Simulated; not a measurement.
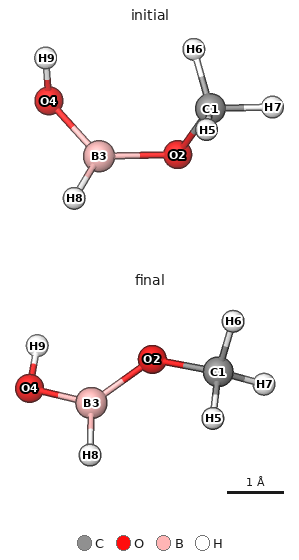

The structure of CH₅BO₂ (coarse preliminary run) before (top) and after (bottom) a relaxation, at one scale.

The picture is a ball-and-stick view, seen at a tilt.

The start comes from a force field.

Computed with RKS PBE-D4/def2-SVP.

Input file:
```yaml
crystal:
  periodic: [false, false, false]
  atoms:
    - {symbol: C, position_ang: [0.227600, 0.710400, -0.941800]}
    - {symbol: O, position_ang: [-0.922100, -0.023000, -0.536000]}
    - {symbol: B, position_ang: [-0.492400, -0.956800, 0.488700]}
    - {symbol: O, position_ang: [-0.465600, -0.576600, 1.909400]}
    - {symbol: H, position_ang: [0.981800, 0.118200, -1.424200]}
    - {symbol: H, position_ang: [0.586800, 1.389800, -0.122100]}
    - {symbol: H, position_ang: [-0.141200, 1.458600, -1.736400]}
    - {symbol: H, position_ang: [-0.027000, -2.012700, 0.190300]}
    - {symbol: H, position_ang: [0.340600, -0.154200, 2.155000]}
basis:
  gaussian: {orbitals: def2-SVP}
hamiltonian: {xc: pbe, dispersion: d4}
relax: {f_tol: 0.03, max_steps: 200}
```

### What changed between the two?

The largest move after the best rigid fit is that of O2, 1.23 Å. By element the largest moves are O 1.23 Å, H 1.14 Å, B 0.42 Å, C 0.16 Å. Some distances before and after: B3–O4 1.471 → 1.364 Å, O2–B3 1.451 → 1.367 Å, C1–H7 1.152 → 1.111 Å, C1–H5 1.073 → 1.112 Å. Among the angles between lasting bonds that change: C1–O2–B3 107.1° → 122.2°, H5–C1–H6 115.9° → 108.7°, H6–C1–H7 102.3° → 108.0°. Among other motions, groups turn about B3–O4 by about 90°, O2–B3 by about 90°, C1–O2 by about 60°. After 11 geometry steps the energy has fallen by 151.7 kJ/mol. The largest force component goes from 3.2 to 0.0086 eV/Å. The run took about 20 core-seconds on a shared host.
